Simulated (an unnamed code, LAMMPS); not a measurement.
# Hybrid functionals on liquid (K,Li)2CO3 at 1100 K (180 atoms), part 4 of 4

Wanted: a ladder of functionals for liquid (K,Li)2CO3 at 1100 K (180 atoms) at one geometry.

unnamed code; Kohn-Sham DFT, PBE, PAW (set soft_2), plane waves.

The cell: 30 C, 90 O, 23 K and 37 Li. The network of bonds at the start is that of the classical potential that made the cell. Only the Γ point is sampled, in a cell whose shortest periodic width is 14 Å.

So far. Step 9 (Functional PBEsol): Forces differ from the reference by 115 meV/Å r.m.s., 4.6 % of their size; the pressure by -1.7 GPa and the gap by +0.011 eV. Step 10 (Functional B3LYP): Forces differ from the reference by 325 meV/Å r.m.s., 13 % of their size; the pressure by -1.9 GPa and the gap by +1.9 eV. It took 71 s and 20 cycles; the reference's time can't be set against it, since the two runs asked for unlike analyses.

## 11. Other settings

Changed here: scf.mixing.algorithm = "broyden", scf.mixing.beta = 0.1 and scf.n_extra_bands = 16.

This step: Kohn-Sham DFT, PBE, PAW (set soft_2), plane waves (unnamed code).

Contents of input.yaml:

```yaml
crystal:
  lattice:
    - [13.84441, 0.0, 0.0]
    - [0.0, 13.84441, 0.0]
    - [0.0, 0.0, 13.84441]
  atoms:
    [... the 180 atom lines of step 3 ...]
kpoints:
  mp_grid: { grid: [1, 1, 1] }
hamiltonian:
  xc: pbe
scf:
  occupations: { method: fixed }
  n_extra_bands: 16
  mixing: { algorithm: broyden, beta: 0.1 }
output:
  forces: true
  stress: true
  populations: intrinsic
  dos:
    method: { smearing: { sigma: 0.1 } }
    de: 0.1
    projected: { site_lists: { C: [C], K: [K], Li: [Li], O: [O] } }
  eigenvalues: true
```

Started as:

```
dft run input.yaml --threads 10 --pin off --max-ram 102400MiB --backend cuda --events-out ev --progress --plain --runs-dir out
```

Numbers of over 12 decimals in the logs are rounded to 6 here.

Output:

```text
[...]
GPU FFT provider: cuFFT
GPU libraries: cuBLAS 13.8.2, cuFFT 12.4.0, cuSOLVER 12.3.4
Crystal: 180 atoms, lattice volume = 2653.526 Å³
Basis set: ecut = 420 eV, 51867 PW (Γ), exchange–correlation on 192×192×192 points (8 copies of the dense FFT grid, shifted against one another)
Bands: 505, of which v1, the nominal top of the filled ones, is band 489 counted from 1 (488 counted from 0)
Symmetry: 1 space group operations
[...]
k-points: 1
[...]
GPU buffer pool allocated for 884736 grid points (all kernels)
[...]
SCF iter   1: F=—  HF=-101601.630090 eV  |F-HF|=—  |Δ(HF+E_count)|=         —  Δρ=2.82e-3  dr2=3.63e-1  ethr=1.77e-3  ⟨swp⟩=6.0  Hψ=2012  notcnv=0  defer=12
[...]
SCF iter  16: F=—  HF=-101601.603848 eV  |F-HF|=—  |Δ(HF+E_count)|=   1.53e-7  Δρ=3.23e-6  dr2=1.85e-7  ethr=3.99e-11  ⟨swp⟩=2.0  Hψ=742  notcnv=0  defer=8  κ⁻¹=1.1e-4(r=8)
SCF iter  17: F=-101601.603848 eV  HF=-101601.603848 eV  |F-HF|=5.93e-8  |Δ(HF+E_count)|=   1.55e-7  Δρ=1.76e-6  dr2=5.48e-8  ethr=1.02e-11  ⟨swp⟩=13.0  Hψ=2943  notcnv=0
SCF 1 converged in 17 iterations: F = -101601.603848 eV  dr2 = 5.48e-8
[...]
SCF converged after 17 iterations
[...]
Free energy (F): -101601.603848 eV
[...]
Internal energy: -101601.603848 eV  (E = F + TS)
E sigma→0 (E₀):  -101601.603848 eV
Fermi energy:    3.157935 eV
[...]
Σ components = -101601.603848   (vs F -101601.603848, Δ=0.00e0)
--- Forces (eV/Å), atoms counted from 1 ---
  atom   1  C      4.71656088     1.97433366     0.29701612
  atom   2  O      1.11380162    -1.06107488    -1.49408087
  atom   3  O     -5.23741196    -0.51426224    -1.88086640
  atom   4  O     -0.95670160     0.35778835     3.32111199
[...]
atom 180  Li    -0.20009086    -0.09192404    -0.07049071
  max |Σ_I F_I| component: 1.24e-4 eV/Å
--- Stress (GPa, compression-positive) ---
        6.309750       0.031838       1.096146
        0.031840       5.241338       1.166396
        1.096148       1.166393       4.619620
  P = ⅓ Tr σ = 5.3902 GPa (53.902 kbar)
--- Band table (eV) ---
[...]
--- intrinsic populations: 180 sites ---
  site symbol       q [e]
     0      C      3.3650
     1      O      6.8121
     2      O      6.7009
[...]
179     Li      2.2246
  spilling = 0.000000 (of n_electrons = 978.000000)
```

It took 4.6 s on 1 × NVIDIA H100 80GB HBM3 with 10 threads of AMD EPYC 7R13 (Zen 3), shared host; peak memory 1.5 GiB.

That memory is the host's; the program planned up to 6.7 GiB on the GPU.

Forces differ from the reference by 0.01 meV/Å r.m.s., 4.0e-4 % of their size.

## 12. All settings compared

Differences are against the plane-wave reference (Kohn-Sham DFT, PBE, PAW (set soft_2), plane waves), whose r.m.s. force component is 2.49 eV/Å. Energies are set beside the reference only for runs with its functional, potentials and electron count. Times are for 1 × NVIDIA H100 80GB HBM3 with 10 threads of AMD EPYC 7R13 (Zen 3), shared host. The reference's time includes grids, which some other runs skip.

| run | Δ force, r.m.s. (meV/Å) | share of r.m.s. force (%) | Δ energy (meV/atom) | Δ pressure (GPa) | Δ gap (eV) | cycles | time | host memory (GiB) | planned on the GPU (GiB) |
| --- | --- | --- | --- | --- | --- | --- | --- | --- | --- |
| reference | - | - | - | - | - | 11 | 4.7 s | 1.5 | 7 |
| functional HSE06 | 422 | 16.9 | - | -2.94 | 1.57 | 18 | 69 s | 9.7 | 9 |
| functional r2SCAN (500 eV) | 231 | 9.25 | - | -2.41 | 0.491 | 11 | 5.8 s | 2.0 | 8.4 |
| functional LDA | 318 | 12.8 | - | -4.78 | -0.178 | 11 | 4.4 s | 1.4 | 7.1 |
| functional HSE06, support functions | 427 | 17.1 | - | -2.97 | 1.57 | 15 | 28 s | 3.5 | 16 |
| functional PBE0 | 423 | 17.0 | - | -2.98 | 2.34 | 20 | 77 s | 9.7 | 9 |
| functional PBEsol | 115 | 4.62 | - | -1.75 | 0.0114 | 11 | 4.1 s | 1.5 | 7 |
| functional B3LYP | 325 | 13.0 | - | -1.94 | 1.85 | 20 | 71 s | 9.7 | 9 |
| scf.mixing.algorithm = "broyden", scf.mixing.beta = 0.1 and scf.n_extra_bands = 16 | 0.01 | 4.0e-4 | 0 | 0 | 0 | 17 | 4.6 s | 1.5 | 6.7 |

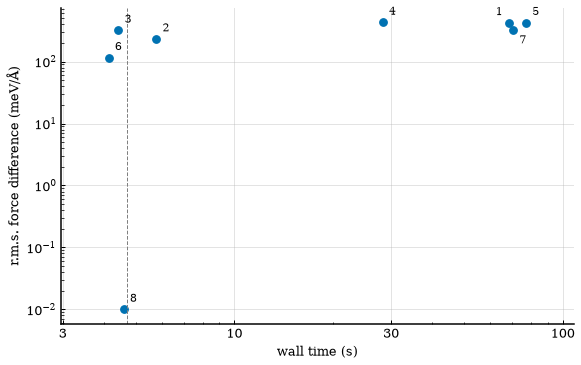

Force difference from the reference against wall time; the dashed line marks the reference's time. Points: 1 functional HSE06; 2 functional r2SCAN (500 eV); 3 functional LDA; 4 functional HSE06, support functions; 5 functional PBE0; 6 functional PBEsol; 7 functional B3LYP; 8 scf.mixing.algorithm = "broyden", scf.mixing.beta = 0.1 and scf.n_extra_bands = 16.

## 13. What the reference run shows

The comparisons rest on this run, so its electronic structure is set out here.

Length of the force by element:

| element | coordination | atoms | mean length of the force (eV/Å) | spread | least | most |
| --- | --- | --- | --- | --- | --- | --- |
| C | all | 30 | 4.99 | 2.38 | 1.39 | 11.7 |
| K | all | 23 | 0.676 | 0.389 | 0.142 | 1.48 |
| Li | all | 37 | 0.683 | 0.301 | 0.206 | 1.36 |
| O | all | 90 | 4.25 | 2.95 | 0.774 | 14.2 |

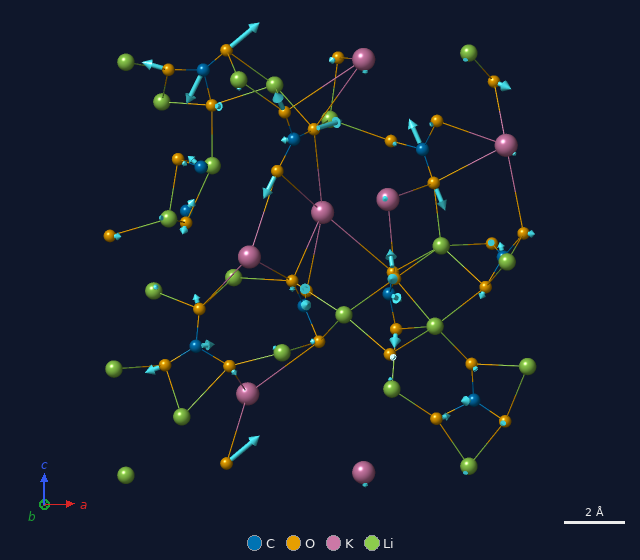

Forces as arrows; the longest in the cell is 14.2 eV/Å. Drawn is a slice 4 Å thick, seen along the normal of the ac plane. Bonds to atoms that aren't drawn are left out.

Löwdin charges by element (they lack the spilled electrons, 0.051 e an atom on average):

| element | coordination | atoms | mean charge (e) | spread | least | most |
| --- | --- | --- | --- | --- | --- | --- |
| C | all | 30 | 0.646 | 0.0271 | 0.584 | 0.697 |
| K | all | 23 | 0.850 | 0.015 | 0.828 | 0.882 |
| Li | all | 37 | 0.775 | 0.0119 | 0.756 | 0.802 |
| O | all | 90 | -0.649 | 0.0484 | -0.754 | -0.538 |

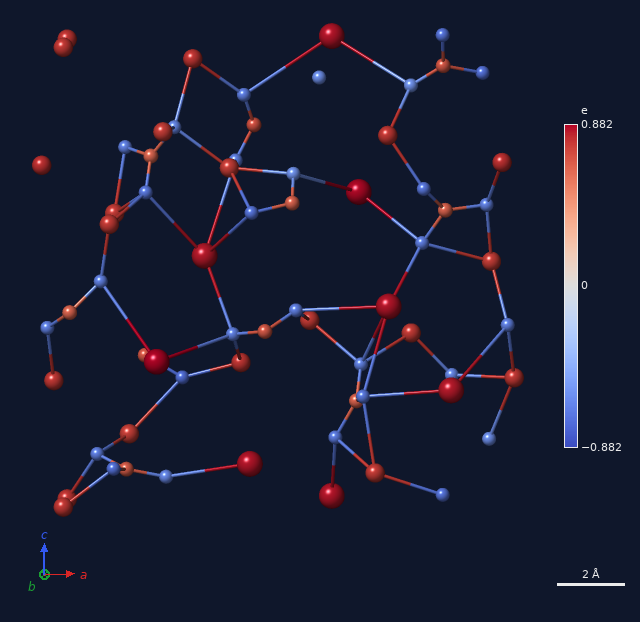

Atoms coloured by Löwdin charge. Drawn is a slice 4 Å thick, seen along the normal of the ac plane. Bonds to atoms that aren't drawn are left out.

States in the cell by windows of 1 eV, zero at the Fermi level; the larger projections on atomic orbitals stand beside the total:

| from (eV) | to (eV) | total | O p | C p | O s |
| --- | --- | --- | --- | --- | --- |
| -10 | -9 | 7.1 | 3.9 | 0.1 | 1.9 |
| -9 | -8 | 45.4 | 25.7 | 1.6 | 11.8 |
| -8 | -7 | 87.2 | 54.4 | 17.6 | 11.1 |
| -7 | -6 | 94.1 | 59.9 | 20.1 | 11.1 |
| -6 | -5 | 6.2 | 4.0 | 1.2 | 0.8 |
| -5 | -4 | 4.1 | 3.8 | 0.0 | 0.0 |
| -4 | -3 | 88.4 | 83.9 | 0.3 | 0.3 |
| -3 | -2 | 121.2 | 116.5 | 0.4 | 0.3 |
| -2 | -1 | 53.1 | 51.6 | 0.1 | 0.1 |
| -1 | 0 | 32.5 | 31.8 | 0.0 | 0.1 |
| 0 | 1 | 0.7 | 0.7 | 0.0 | 0.0 |
| 1 | 2 | 1.5 | 0.1 | 0.1 | 0.2 |
| 2 | 3 | 12.0 | 2.0 | 1.9 | 0.7 |
| 3 | 4 | 28.7 | 5.4 | 5.3 | 1.3 |
| 4 | 5 | 57.2 | 10.7 | 11.5 | 1.5 |

The curve was stored every 0.100 eV, coarse against its broadening of 0.08 eV, so these counts are rough.

With fixed occupations the program's Fermi level is the highest filled level; weight inside the gap is the broadening of levels at its edges.

Between -26 and -10 eV lie 318 more states.

The stored curve holds about 858 of the 978 electrons; the rest, give or take the few that broadening carries across the Fermi level, lie in deeper levels below its range.

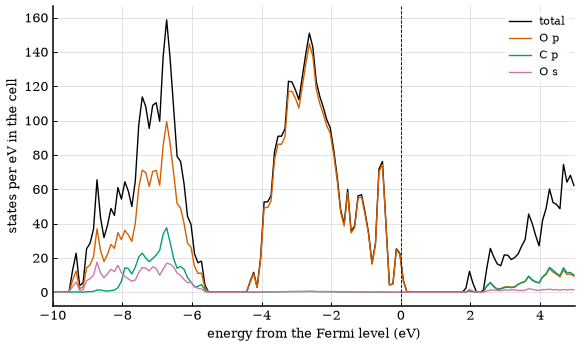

Total and projected density of states, with the broadening of the input.

The levels nearest the highest filled one (over half full), pooled over k-points and spins:

| level less the highest filled one (eV) | occupation |
| --- | --- |
| -0.472 | 2 |
| -0.461 | 2 |
| -0.451 | 2 |
| -0.121 | 2 |
| -0.0954 | 2 |
| 0 | 2 |
| 1.99 | 0 |
| 2.51 | 0 |
| 2.57 | 0 |
| 2.66 | 0 |
| 2.77 | 0 |
| 2.91 | 0 |

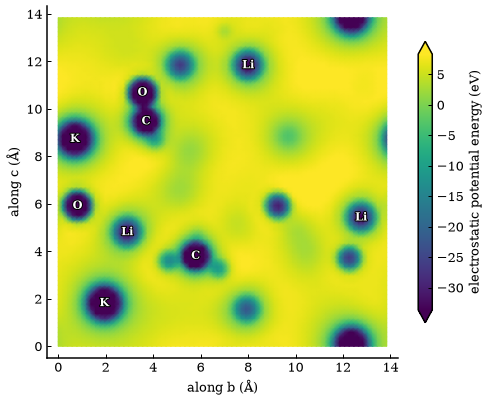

Electrostatic potential energy in the bc plane at fractional x = 0.050, with atoms of O and C and K and Li within 0.2 Å of it. With pseudopotentials it is smooth inside the atoms' cores, unlike the true potential. The map starts off the cell's origin, so that atoms lie inside it.

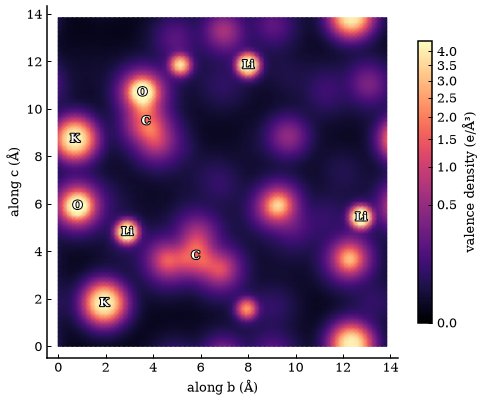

Valence density in the bc plane at fractional x = 0.050, with atoms of O and C and K and Li within 0.2 Å of it. It is the smooth field of the valence electrons, not physical close to the nuclei. The map starts off the cell's origin, so that atoms lie inside it. The colour scale is stretched toward low values.

Mean Löwdin charges: C +0.65, K +0.85, Li +0.78, O -0.65 e (they miss 0.94 % of the electrons, so they add up to more than the cell's charge).

## 14. Structure statistics

These statistics describe the geometry on which the runs were made.

Density 1.85 g/cm³, 14.74 Å³ an atom.

g(r), total and by pair (bins of 0.2 Å):

| r (Å) | total | O-O | O-Li | O-C | O-K | Li-Li | Li-C |
| --- | --- | --- | --- | --- | --- | --- | --- |
| 1.10 | 0.53 | 0.00 | 0.00 | 3.14 | 0.00 | 0.00 | 0.00 |
| 1.30 | 3.11 | 0.00 | 0.00 | 18.65 | 0.00 | 0.00 | 0.00 |
| 1.50 | 0.03 | 0.00 | 0.00 | 0.19 | 0.00 | 0.00 | 0.00 |
| 1.70 | 0.00 | 0.00 | 0.00 | 0.00 | 0.00 | 0.00 | 0.00 |
| 1.90 | 0.61 | 0.20 | 2.74 | 0.00 | 0.00 | 0.00 | 0.00 |
| 2.10 | 1.73 | 2.65 | 5.13 | 0.00 | 0.00 | 0.00 | 0.21 |
| 2.30 | 1.15 | 2.04 | 1.94 | 0.00 | 0.00 | 0.00 | 3.55 |
| 2.50 | 0.61 | 0.04 | 1.10 | 0.00 | 1.21 | 0.26 | 3.07 |
| 2.70 | 0.71 | 0.35 | 0.87 | 0.00 | 1.61 | 1.03 | 2.61 |
| 2.90 | 0.89 | 0.55 | 0.61 | 0.19 | 2.40 | 2.40 | 1.49 |
| 3.10 | 0.97 | 0.81 | 0.73 | 0.31 | 1.58 | 1.31 | 2.58 |
| 3.30 | 1.00 | 1.17 | 0.57 | 0.52 | 1.28 | 1.40 | 1.57 |
| 3.50 | 0.93 | 0.86 | 0.81 | 0.67 | 1.17 | 1.40 | 0.55 |
| 3.70 | 1.12 | 1.07 | 1.33 | 1.19 | 0.74 | 0.92 | 0.28 |
| 3.90 | 1.24 | 1.35 | 1.04 | 1.79 | 0.91 | 1.21 | 0.37 |
| 4.10 | 1.03 | 0.98 | 0.98 | 1.21 | 1.06 | 1.18 | 0.29 |
| 4.30 | 0.91 | 0.63 | 0.81 | 1.52 | 0.99 | 0.50 | 0.26 |
| 4.50 | 0.97 | 0.95 | 0.75 | 1.06 | 0.93 | 1.45 | 0.42 |
| 4.70 | 1.04 | 1.06 | 0.76 | 1.07 | 1.62 | 0.64 | 0.73 |
| 4.90 | 1.04 | 1.27 | 0.73 | 1.16 | 1.02 | 0.84 | 1.10 |
| 5.10 | 0.96 | 1.19 | 1.06 | 0.78 | 0.62 | 0.77 | 0.92 |
| 5.30 | 0.96 | 0.91 | 1.06 | 0.93 | 1.02 | 1.10 | 0.95 |
| 5.50 | 0.98 | 1.11 | 0.94 | 1.03 | 0.96 | 0.72 | 1.07 |
| 5.70 | 0.95 | 1.01 | 1.00 | 1.01 | 0.68 | 0.95 | 1.19 |
| 5.90 | 1.03 | 0.95 | 0.97 | 1.16 | 0.97 | 1.32 | 1.28 |
| 6.10 | 0.93 | 0.82 | 1.11 | 0.95 | 0.73 | 1.07 | 1.15 |
| 6.30 | 1.06 | 1.00 | 1.13 | 1.03 | 1.26 | 0.69 | 1.06 |
| 6.50 | 1.07 | 1.02 | 1.07 | 1.03 | 1.00 | 1.02 | 1.18 |

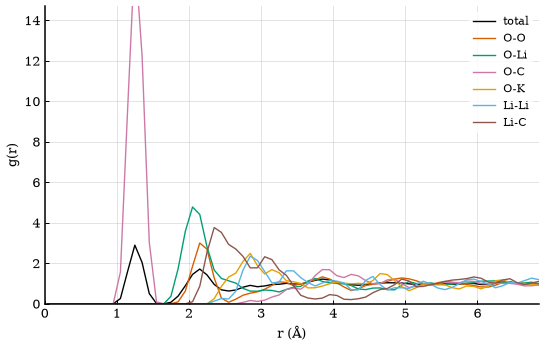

Pair distribution functions, lightly smoothed, with peaks cut at 14.

The surroundings of O24, whose charge lies farthest from its element's mean, nearest first, numbered as they follow in the input and with coordinates relative to it.

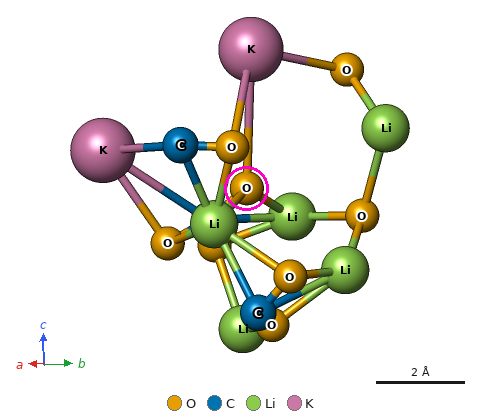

The atoms of the table, within 3.7 Å (arrows a, b, c point along x, y, z); some may hide others; the central atom is ringed.

| atom | x | y | z | distance (Å) | Löwdin charge (e) | Fx | Fy | Fz (eV/Å) |
| --- | --- | --- | --- | --- | --- | --- | --- | --- |
| O24 | 0.00 | 0.00 | 0.00 | 0.00 | -0.54 | 2.29 | 6.21 | 6.47 |
| C21 | 0.07 | -0.93 | -0.70 | 1.17 | 0.64 | -5.18 | -3.83 | -5.02 |
| Li178 | -1.91 | 0.28 | -0.65 | 2.04 | 0.76 | -0.36 | -0.01 | -0.12 |
| O23 | -1.02 | -1.29 | -1.27 | 2.08 | -0.73 | -5.14 | -0.72 | -1.52 |
| O22 | 0.95 | -1.59 | -1.22 | 2.22 | -0.65 | 8.70 | -2.29 | -0.58 |
| Li174 | 2.06 | 0.07 | -0.83 | 2.23 | 0.78 | 0.33 | 0.69 | -0.04 |
| O62 | -1.43 | 2.24 | -0.68 | 2.75 | -0.61 | 1.06 | 0.18 | 1.60 |
| O112 | 2.83 | 0.91 | 0.90 | 3.11 | -0.57 | -5.23 | 7.48 | -3.16 |
| Li152 | 0.24 | 2.52 | -1.94 | 3.19 | 0.76 | 0.22 | -0.49 | 0.74 |
| K132 | 0.72 | 0.50 | 3.16 | 3.28 | 0.85 | 0.18 | 0.14 | -0.43 |
| Li168 | -0.66 | -0.47 | -3.21 | 3.31 | 0.77 | -0.13 | -0.24 | 0.03 |
| O66 | 0.80 | 0.91 | -3.16 | 3.39 | -0.69 | -3.57 | -1.43 | -3.59 |
| C109 | 3.32 | -0.17 | 0.98 | 3.46 | 0.62 | 4.38 | -0.44 | 2.08 |
| K128 | 1.98 | -2.71 | 0.93 | 3.48 | 0.86 | 0.08 | -0.48 | -0.19 |
| Li163 | -0.81 | 3.15 | 1.29 | 3.50 | 0.78 | 0.01 | -0.32 | -0.83 |
| O68 | 2.13 | 1.98 | -2.09 | 3.58 | -0.56 | 3.67 | 6.64 | 4.44 |
| O35 | -1.71 | 1.82 | 2.68 | 3.66 | -0.61 | 2.19 | 1.11 | -1.03 |
| C65 | 2.03 | 1.11 | -2.89 | 3.70 | 0.64 | -1.45 | -5.13 | 0.51 |

## 15. Summary of results

```yaml
free_energy_per_atom: -564.4534 eV/atom
pressure: 5.39 GPa
r_m_s_force_component: 2.494 eV/Å
spacing_of_highest_filled_and_lowest_empty_level: 1.988 eV
wall_time_of_the_9_dft_runs: 4.5 min
```

What this shows: In order of size, the gap is 1.81 eV (LDA), 1.99 eV (PBE), 2.00 eV (PBEsol), 2.48 eV (r2SCAN), 3.56 eV (HSE06), 3.84 eV (B3LYP) and 4.33 eV (PBE0). Among the changes of functional, dispersion, potentials or spin set against this reference that can be judged, functional PBE0 moves the forces most, by 423 meV/Å r.m.s. (17 %). Left aside here: functional HSE06, support functions (427 meV/Å). The gap changes by +1.57 eV with HSE06.

The highest filled and lowest empty levels differ by 1.99 eV (at Γ alone); a semilocal functional tends to put such gaps too low. In a disordered cell it changes from sample to sample and from frame to frame.

Caveats: The force components of 2.5 eV/Å r.m.s. hold both thermal displacement and the mismatch between the potential that made the cell and DFT. The pressure of 5.4 GPa is that of one thermal frame, in which the classical model's bond lengths enter as well as the volume, without the kinetic term.

[Logs are printed without paths, hosts, clocks, repeated set-up lines and the standing remarks that a program may print on its own settings, such as how far it seeks lower states.]

[Hosts, paths, dates, database ids (printed as entryN), source tags and the programs' standing remarks are cut or masked in the printed files.]
